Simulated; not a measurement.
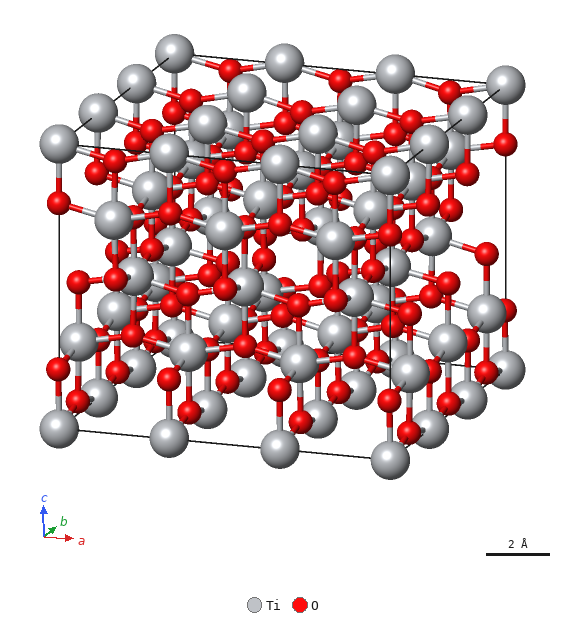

Fig. 1: The starting structure (ball-and-stick view of the cell of the calculation, seen slightly off an axis). An atom can appear more than once, as a periodic image. Near neighbours in the periodic cell (some may lie outside the picture): Ti has 6 O at 1.87 to 2.03 Å; O has 3 Ti at 1.87 to 2.03 Å; O has 2 Ti at 1.88 to 2.02 Å.

**Ti₃₅O₇₂ (charge −4): geometry relaxation (part 1 of 3)**

System: Ti₃₅O₇₂ (defect cell, 107 atoms in the cell, total charge −4).
Method: DFT, PBEsol, PAW, plane waves.

The input
```yaml
crystal:
  lattice:
    - [11.311282, 0.000005, -0.000027]
    - [0.000005, 11.311282, -0.000027]
    - [-0.000023, -0.000023, 9.548388]
  atoms:
    - { symbol: Ti, position: [0.999684, 0.000988, 0.998946] }
    - { symbol: Ti, position: [0.001021, 0.335676, 0.001925] }
    - { symbol: Ti, position: [0.000396, 0.669483, 0.999119] }
    - { symbol: Ti, position: [0.331663, 0.001494, 0.002364] }
    - { symbol: Ti, position: [0.332416, 0.332125, 0.998874] }
    - { symbol: Ti, position: [0.334157, 0.666459, 0.004030] }
    - { symbol: Ti, position: [0.666726, 0.999773, 0.001426] }
    - { symbol: Ti, position: [0.664668, 0.335903, 0.000638] }
    - { symbol: Ti, position: [0.666277, 0.666273, 0.997338] }
    - { symbol: Ti, position: [0.003084, 0.162546, 0.252774] }
    - { symbol: Ti, position: [0.998984, 0.500925, 0.252852] }
    - { symbol: Ti, position: [0.000546, 0.834116, 0.249700] }
    - { symbol: Ti, position: [0.333350, 0.163573, 0.253398] }
    - { symbol: Ti, position: [0.335351, 0.500182, 0.248446] }
    - { symbol: Ti, position: [0.327506, 0.832485, 0.251187] }
    - { symbol: Ti, position: [0.668028, 0.165915, 0.249913] }
    - { symbol: Ti, position: [0.664847, 0.500449, 0.246569] }
    - { symbol: Ti, position: [0.667410, 0.830027, 0.249726] }
    - { symbol: Ti, position: [0.165566, 0.000085, 0.750248] }
    - { symbol: Ti, position: [0.163235, 0.333067, 0.748323] }
    - { symbol: Ti, position: [0.169174, 0.667549, 0.752398] }
    - { symbol: Ti, position: [0.500470, 0.998010, 0.751053] }
    - { symbol: Ti, position: [0.498191, 0.335307, 0.752116] }
    - { symbol: Ti, position: [0.498342, 0.666227, 0.751159] }
    - { symbol: Ti, position: [0.833815, 0.000868, 0.752292] }
    - { symbol: Ti, position: [0.830081, 0.336882, 0.751969] }
    - { symbol: Ti, position: [0.832191, 0.668473, 0.749523] }
    - { symbol: Ti, position: [0.168461, 0.166524, 0.500992] }
    - { symbol: Ti, position: [0.167101, 0.501663, 0.498205] }
    - { symbol: Ti, position: [0.166407, 0.833252, 0.500243] }
    - { symbol: Ti, position: [0.500161, 0.170313, 0.498831] }
    - { symbol: Ti, position: [0.500281, 0.831719, 0.501357] }
    - { symbol: Ti, position: [0.833226, 0.166466, 0.500259] }
    - { symbol: Ti, position: [0.829578, 0.498991, 0.500134] }
    - { symbol: Ti, position: [0.835920, 0.835833, 0.501655] }
    - { symbol: O, position: [0.997735, 0.997930, 0.208390] }
    - { symbol: O, position: [0.002158, 0.334622, 0.205685] }
    - { symbol: O, position: [0.001615, 0.667490, 0.208006] }
    - { symbol: O, position: [0.331361, 0.000689, 0.208884] }
    - { symbol: O, position: [0.334296, 0.329102, 0.210668] }
    - { symbol: O, position: [0.330786, 0.667365, 0.208526] }
    - { symbol: O, position: [0.665759, 0.999158, 0.208973] }
    - { symbol: O, position: [0.664660, 0.334062, 0.206415] }
    - { symbol: O, position: [0.664800, 0.668490, 0.206776] }
    - { symbol: O, position: [0.000795, 0.166403, 0.460823] }
    - { symbol: O, position: [0.001059, 0.499065, 0.462052] }
    - { symbol: O, position: [0.000917, 0.832353, 0.459287] }
    - { symbol: O, position: [0.331516, 0.165289, 0.455936] }
    - { symbol: O, position: [0.335036, 0.499308, 0.460153] }
    - { symbol: O, position: [0.332320, 0.831422, 0.455257] }
    - { symbol: O, position: [0.665689, 0.165788, 0.453831] }
    - { symbol: O, position: [0.667596, 0.503089, 0.458224] }
    - { symbol: O, position: [0.666390, 0.831448, 0.460457] }
    - { symbol: O, position: [0.997724, 0.167729, 0.042421] }
    - { symbol: O, position: [0.002716, 0.498381, 0.040661] }
    - { symbol: O, position: [0.999800, 0.832690, 0.043486] }
    - { symbol: O, position: [0.335557, 0.164956, 0.041690] }
    - { symbol: O, position: [0.333940, 0.500668, 0.042864] }
    - { symbol: O, position: [0.332552, 0.834741, 0.039326] }
    - { symbol: O, position: [0.669549, 0.171790, 0.042432] }
    - { symbol: O, position: [0.669656, 0.501420, 0.043180] }
    - { symbol: O, position: [0.669957, 0.834560, 0.045674] }
    - { symbol: O, position: [0.999512, 0.998531, 0.792017] }
    - { symbol: O, position: [0.997430, 0.333053, 0.790977] }
    - { symbol: O, position: [0.999350, 0.668331, 0.791857] }
    - { symbol: O, position: [0.335896, 0.998779, 0.793351] }
    - { symbol: O, position: [0.331351, 0.333267, 0.792072] }
    - { symbol: O, position: [0.333244, 0.664761, 0.795393] }
    - { symbol: O, position: [0.667785, 0.997811, 0.791378] }
    - { symbol: O, position: [0.664492, 0.332642, 0.793284] }
    - { symbol: O, position: [0.663188, 0.668319, 0.793181] }
    - { symbol: O, position: [0.165423, 0.163359, 0.292913] }
    - { symbol: O, position: [0.167872, 0.497203, 0.293669] }
    - { symbol: O, position: [0.164447, 0.832804, 0.292482] }
    - { symbol: O, position: [0.503122, 0.166801, 0.292326] }
    - { symbol: O, position: [0.500370, 0.501088, 0.292706] }
    - { symbol: O, position: [0.499053, 0.832603, 0.291590] }
    - { symbol: O, position: [0.833494, 0.166912, 0.290535] }
    - { symbol: O, position: [0.833228, 0.501114, 0.293691] }
    - { symbol: O, position: [0.833566, 0.831759, 0.292882] }
    - { symbol: O, position: [0.169017, 0.000340, 0.957597] }
    - { symbol: O, position: [0.164987, 0.331535, 0.958075] }
    - { symbol: O, position: [0.166523, 0.666195, 0.958063] }
    - { symbol: O, position: [0.500087, 0.002233, 0.958042] }
    - { symbol: O, position: [0.499945, 0.333656, 0.957628] }
    - { symbol: O, position: [0.501007, 0.667509, 0.954229] }
    - { symbol: O, position: [0.832154, 0.999826, 0.954481] }
    - { symbol: O, position: [0.835416, 0.334358, 0.955230] }
    - { symbol: O, position: [0.831964, 0.667894, 0.957255] }
    - { symbol: O, position: [0.170502, 0.000613, 0.542052] }
    - { symbol: O, position: [0.164943, 0.329308, 0.542161] }
    - { symbol: O, position: [0.166345, 0.662300, 0.542905] }
    - { symbol: O, position: [0.500177, 0.002800, 0.544279] }
    - { symbol: O, position: [0.502565, 0.333173, 0.543305] }
    - { symbol: O, position: [0.502414, 0.667563, 0.542497] }
    - { symbol: O, position: [0.836076, 0.996896, 0.544227] }
    - { symbol: O, position: [0.831300, 0.333777, 0.539670] }
    - { symbol: O, position: [0.832884, 0.666312, 0.542317] }
    - { symbol: O, position: [0.166326, 0.164317, 0.708320] }
    - { symbol: O, position: [0.166065, 0.498208, 0.707342] }
    - { symbol: O, position: [0.169234, 0.835269, 0.708265] }
    - { symbol: O, position: [0.501540, 0.168371, 0.709300] }
    - { symbol: O, position: [0.500366, 0.499237, 0.710104] }
    - { symbol: O, position: [0.499621, 0.835548, 0.705297] }
    - { symbol: O, position: [0.835074, 0.166070, 0.707959] }
    - { symbol: O, position: [0.833862, 0.498830, 0.708188] }
    - { symbol: O, position: [0.832415, 0.833645, 0.707836] }
  symmetry: { detect: false }
kpoints:
  mp_grid: { grid: [1, 1, 1], shift: [0.25, 0.25, 0.25] }
hamiltonian:
  xc: pbesol
total_charge: -4
scf:
  occupations: { method: fermi_dirac, width: 0.01 }
relax:
  f_tol: 0.03
  max_steps: 80
  escape_saddle: false
  adjacent_minimum: "off"
output:
  forces: true
  eigenvalues: true
  populations: true
  charged_corrections: { epsilon: 40 }
  write_density: true
  write_potential: true
  elf: true
  volumetric_format: npy
```

Launch command:
```bash
dft run in.yaml --threads 4 --pin off --max-ram 42750MiB --runs-dir r --events-out ev --progress --plain --backend cuda --devices 0, --max-vram 37GiB
```

What the program printed
```
Pseudopotentials: kind: paw
Functional definition: PBEsol
  exchange = pbesol_x
  correlation = pbesol_c
Crystal: 107 atoms, lattice volume = 1221.669 Å³
Basis set: ecut = 420 eV, 23803 PW (Γ), exchange–correlation on 160×160×128 points (8 copies of the dense FFT grid, shifted against one another)
Bands: 535, of which v1, the nominal top of the filled ones, is band 428 counted from 1 (427 counted from 0)
Symmetry: 1 space group operations
k-points: 1
Non-local potential: Ti, projectors of the file, l = 0: 3, l = 1: 2, l = 2: 3, l = 3: 1
Non-local potential: O, projectors of the file, l = 0: 2, l = 1: 2, l = 2: 1
PAW form: soft (Blöchl's): semilocal exchange-correlation on the pseudo side does not see the compensation charge
PAW frozen core: Ti, regenerated for the run's functional, and the local potential with it (the file was generated under x = pbe(κ = 0.804, μ = 0.2195149727645171), c = pbe(β = 0.06672455060314922))
PAW frozen core: O, regenerated for the run's functional, and the local potential with it (the file was generated under x = pbe(κ = 0.804, μ = 0.2195149727645171), c = pbe(β = 0.06672455060314922))
PAW one-centre angular grid: Ti, 590 points (default); XC on 64 Gauss nodes
PAW one-centre angular grid: O, 110 points (default); XC on 64 Gauss nodes
Initial density: superposition of atomic densities (neutral atoms scaled as one to the charged cell's electrons: chi_scale 0, normalization atom), corrected by the library's trained network
Initial wavefunctions: pseudopotential atomic-orbital guess
Functional: x = pbesol(κ = 0.804, μ = 0.12345679012345678), c = pbesol(β = 0.046)
SCF iter   1: F=—  HF=-127074.537551 eV  |F-HF|=—  |Δ(HF+E_count)|=         —  Δρ=2.21e-2  dr2=7.48e0  ethr=1.77e-3  ⟨swp⟩=5.0  Hψ=1929  notcnv=0  defer=82
preconditioner: auto → Resta (q_TF=auto, 2.571 Å⁻¹)  ε∞=7.9  [insulator: Δε(μ)=1.738 eV  Ē_g=9.731 eV  σ=0.010 eV  W_gap=1.00  n_scr=346 (ndim 8)  ℏωp=25.5 eV  f_vac=0.102  D(μ)=0.00/eV (n_scr^D=0)  ε∞_Penn≈7.9]
SCF iter   2: F=—  HF=-127072.971276 eV  |F-HF|=—  |Δ(HF+E_count)|=    1.57e0  Δρ=1.07e-2  dr2=1.42e0  ethr=8.74e-4  ⟨swp⟩=3.0  Hψ=909  notcnv=0  defer=101
SCF iter   3: F=—  HF=-127072.761105 eV  |F-HF|=—  |Δ(HF+E_count)|=   2.10e-1  Δρ=5.73e-3  dr2=8.89e-1  ethr=1.66e-4  ⟨swp⟩=2.0  Hψ=844  notcnv=0  defer=101
SCF iter   4: F=—  HF=-127072.653702 eV  |F-HF|=—  |Δ(HF+E_count)|=   1.07e-1  Δρ=2.30e-3  dr2=7.67e-2  ethr=1.04e-4  ⟨swp⟩=2.0  Hψ=659  notcnv=0  defer=101
SCF iter   5: F=—  HF=-127072.643543 eV  |F-HF|=—  |Δ(HF+E_count)|=   1.02e-2  Δρ=1.64e-3  dr2=4.55e-2  ethr=8.96e-6  ⟨swp⟩=2.0  Hψ=844  notcnv=0  defer=101
SCF iter   6: F=—  HF=-127072.644061 eV  |F-HF|=—  |Δ(HF+E_count)|=   5.18e-4  Δρ=4.41e-4  dr2=2.65e-3  ethr=5.32e-6  ⟨swp⟩=2.0  Hψ=649  notcnv=0  defer=101
SCF iter   7: F=—  HF=-127072.649846 eV  |F-HF|=—  |Δ(HF+E_count)|=   5.79e-3  Δρ=2.36e-4  dr2=7.26e-4  ethr=3.10e-7  ⟨swp⟩=2.0  Hψ=656  notcnv=0  defer=101
SCF iter   8: F=—  HF=-127072.650323 eV  |F-HF|=—  |Δ(HF+E_count)|=   4.77e-4  Δρ=1.82e-4  dr2=4.49e-4  ethr=8.49e-8  ⟨swp⟩=2.0  Hψ=738  notcnv=0  defer=101
SCF iter   9: F=—  HF=-127072.650331 eV  |F-HF|=—  |Δ(HF+E_count)|=   8.01e-6  Δρ=6.87e-5  dr2=6.39e-5  ethr=5.25e-8  ⟨swp⟩=2.0  Hψ=656  notcnv=0  defer=101
SCF iter  10: F=-127072.650354 eV  HF=-127072.650350 eV  |F-HF|=4.00e-6  |Δ(HF+E_count)|=   1.89e-5  Δρ=3.11e-5  dr2=1.41e-5  ethr=2.63e-9  ⟨swp⟩=18.0  Hψ=5077  notcnv=0
SCF 1 converged in 10 iterations: F = -127072.650354 eV  dr2 = 1.41e-5
  greatest PAW one-centre occupation: 0.999 electrons in one spin orbital (limit 2), on the Ti atom at site 1 (counted from 0), in its partial waves of l = 0
relax step   1: F+E_penalty+E_count = -127072.65035372 eV  Δ(F+E_penalty+E_count) = +0.000e0 eV  max|allowed force component| = 4.489e0 eV/Å  Δτ_max = 0.0000 Å  (10 SCF iters, dr2 threshold 2.25e-5 eV, accepted)
Initial density: handed on by an earlier stage of this run
Initial wavefunctions: those handed on with the density
iter 1 solved again at ethr=8.43e-5 eV; its pass at ethr=3.10e-3 eV (dr2=7.22e-1 eV) is discarded
SCF iter   1: F=—  HF=-127076.230215 eV  |F-HF|=—  |Δ(HF+E_count)|=         —  Δρ=8.26e-3  dr2=7.31e-1  ethr=8.43e-5  ⟨swp⟩=1.0  Hψ=1557  notcnv=0  defer=101
preconditioner: auto → Resta (q_TF=auto, 2.571 Å⁻¹)  ε∞=7.9  [insulator: Δε(μ)=1.873 eV  Ē_g=9.735 eV  σ=0.010 eV  W_gap=1.00  n_scr=346 (ndim 8)  ℏωp=25.5 eV  f_vac=0.094  D(μ)=0.00/eV (n_scr^D=0)  ε∞_Penn≈7.9]
SCF iter   2: F=—  HF=-127076.162222 eV  |F-HF|=—  |Δ(HF+E_count)|=   6.80e-2  Δρ=5.02e-3  dr2=3.10e-1  ethr=8.43e-5  ⟨swp⟩=6.0  Hψ=670  notcnv=0  defer=101
SCF iter   3: F=—  HF=-127076.120957 eV  |F-HF|=—  |Δ(HF+E_count)|=   4.13e-2  Δρ=2.19e-3  dr2=3.90e-2  ethr=3.62e-5  ⟨swp⟩=2.0  Hψ=844  notcnv=0  defer=101
SCF iter   4: F=—  HF=-127076.125174 eV  |F-HF|=—  |Δ(HF+E_count)|=   4.22e-3  Δρ=6.60e-4  dr2=6.81e-3  ethr=4.55e-6  ⟨swp⟩=5.0  Hψ=667  notcnv=0  defer=101
SCF iter   5: F=—  HF=-127076.124328 eV  |F-HF|=—  |Δ(HF+E_count)|=   8.47e-4  Δρ=2.27e-4  dr2=1.05e-3  ethr=7.95e-7  ⟨swp⟩=2.0  Hψ=767  notcnv=0  defer=101
SCF iter   6: F=—  HF=-127076.124323 eV  |F-HF|=—  |Δ(HF+E_count)|=   4.66e-6  Δρ=1.39e-4  dr2=3.26e-4  ethr=1.23e-7  ⟨swp⟩=2.0  Hψ=659  notcnv=0  defer=101
SCF iter   7: F=-127076.124322 eV  HF=-127076.124335 eV  |F-HF|=1.26e-5  |Δ(HF+E_count)|=   1.21e-5  Δρ=6.41e-5  dr2=5.91e-5  ethr=1.17e-8  ⟨swp⟩=16.0  Hψ=4980  notcnv=0
relax step   2: F+E_penalty+E_count = -127076.12432233 eV  Δ(F+E_penalty+E_count) = -3.474e0 eV  max|allowed force component| = 2.434e0 eV/Å  Δτ_max = 0.1765 Å  (7 SCF iters, dr2 threshold 1.00e-4 eV, accepted)
preconditioner: auto → Resta (q_TF=auto, 2.571 Å⁻¹)  ε∞=7.8  [insulator: Δε(μ)=2.342 eV  Ē_g=9.745 eV  σ=0.010 eV  W_gap=1.00  n_scr=346 (ndim 8)  ℏωp=25.5 eV  f_vac=0.095  D(μ)=0.00/eV (n_scr^D=0)  ε∞_Penn≈7.8]
relax step   3: F+E_penalty+E_count = -127077.26913212 eV  Δ(F+E_penalty+E_count) = -1.145e0 eV  max|allowed force component| = 6.243e-1 eV/Å  Δτ_max = 0.2000 Å  (7 SCF iters, dr2 threshold 1.00e-4 eV, accepted)
preconditioner: auto → Resta (q_TF=auto, 2.571 Å⁻¹)  ε∞=7.9  [insulator: Δε(μ)=2.462 eV  Ē_g=9.734 eV  σ=0.010 eV  W_gap=1.00  n_scr=346 (ndim 8)  ℏωp=25.5 eV  f_vac=0.094  D(μ)=0.00/eV (n_scr^D=0)  ε∞_Penn≈7.9]
relax step   4: F+E_penalty+E_count = -127077.37289961 eV  Δ(F+E_penalty+E_count) = -1.038e-1 eV  max|allowed force component| = 1.415e-1 eV/Å  Δτ_max = 0.0692 Å  (7 SCF iters, dr2 threshold 2.56e-5 eV, accepted)
```

Run time: the PBEsol relaxation behind this (107 atoms in its input) took 15 s of wall time on one NVIDIA H100 GPU, with 4 threads of AMD EPYC 7R13. The host was shared with other jobs. The program was a development build.
